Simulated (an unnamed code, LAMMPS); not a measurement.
The Lowdin charge (valence less population) computed for free surface of ionic liquid triethylsulfonium formate with water at 260 K.

Level of theory: Kohn-Sham DFT, PBE+D4, PAW (set soft_2), plane waves, in the unnamed code. Settings: cutoff 420 eV, 1×1×1 k-mesh, fixed occupations, threads 4, repeats 1×1×1. One k-point samples the zone, so gaps and level spacings can miss the band edges. The program's warnings: xc potential rough in thin density. Among the changes of functional, dispersion, potentials or spin set against this reference that can be judged, functional LDA (no dispersion) moves the forces most, by 245 meV/Å r.m.s. (30 %). Left aside here: hamiltonian.xc = "revpbe" and magnetization.spin_polarized = true (61 meV/Å). At 81 atoms the run with support functions medium takes roughly 11 times the time of plane waves (whose run also made extra analyses, so the like-for-like ratio is larger), in 18 SCF cycles against 10. Beside vacuum, support functions can miss their usual error bounds without a warning.

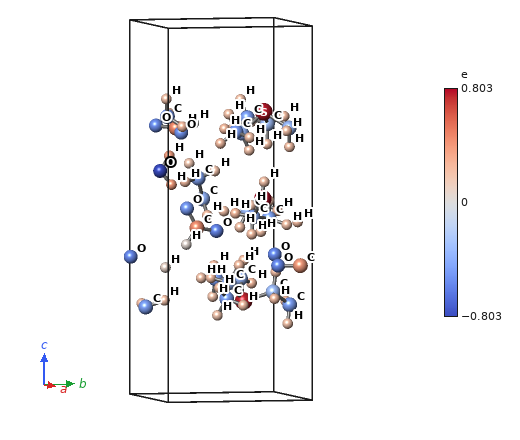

Atoms coloured by Lowdin charge (valence less population). Bonds to atoms that aren't drawn are left out. Some periodic images of atoms are drawn too.

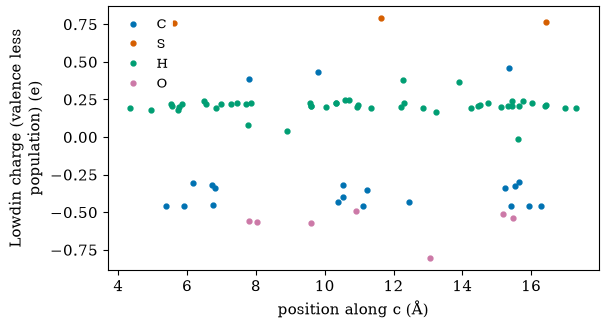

Lowdin charge (valence less population) along the cell.

Q: Read off the main features.

Electrons move towards the most electronegative element, O, which turns negative. Of the Lowdin charge (valence less population) by atom, the largest in size is -0.803 e, on O79; means by element: C -0.275, S 0.771, H 0.207, O -0.577.

[Hosts, paths, dates, database ids (printed as entryN), source tags and the programs' standing remarks are cut or masked in the printed files.]

Wall times in the study that this comes from, which may hold more runs than are used here (H50C21S3O7, 81 atoms), on shared hosts:

| program | run | level | k-mesh | cutoff | hardware | runs | wall time |
| --- | --- | --- | --- | --- | --- | --- | --- |
| unnamed code | SCF and DOS | PBE+D4 | 1×1×1 | 420 eV | 4 threads of Arm Neoverse V2 | 2 | 11 to 37 s each |
| unnamed code | SCF and DOS | PBE+D4, medium-accuracy support functions | 1×1×1 | 464 eV | 4 threads of Arm Neoverse V2 | 1 | 1.9 min |
| unnamed code | SCF and DOS | PBEsol+D4 | 1×1×1 | 420 eV | 4 threads of Arm Neoverse V2 | 1 | 9.7 s |
| unnamed code | SCF and DOS | LDA | 1×1×1 | 420 eV | 4 threads of Arm Neoverse V2 | 1 | 8.5 s |
| unnamed code | SCF and DOS | PBE+D3(BJ) | 1×1×1 | 420 eV | 4 threads of Arm Neoverse V2 | 1 | 9 s |
| unnamed code | SCF and DOS | PBE+D4 | 1×1×1 | 350 eV | 4 threads of Arm Neoverse V2 | 1 | 8.2 s |
| unnamed code | SCF and DOS (altered settings) | PBE+D4 | 1×1×1 | 250 eV | 4 threads of Arm Neoverse V2 | 1 | 5.6 s |
| unnamed code | SCF and DOS | BLYP+D4 | 1×1×1 | 420 eV | 4 threads of Arm Neoverse V2 | 1 | 11 s |
| unnamed code | SCF and DOS | revPBE+D4, spin-polarised | 1×1×1 | 420 eV | 4 threads of Arm Neoverse V2 | 1 | 11 s |
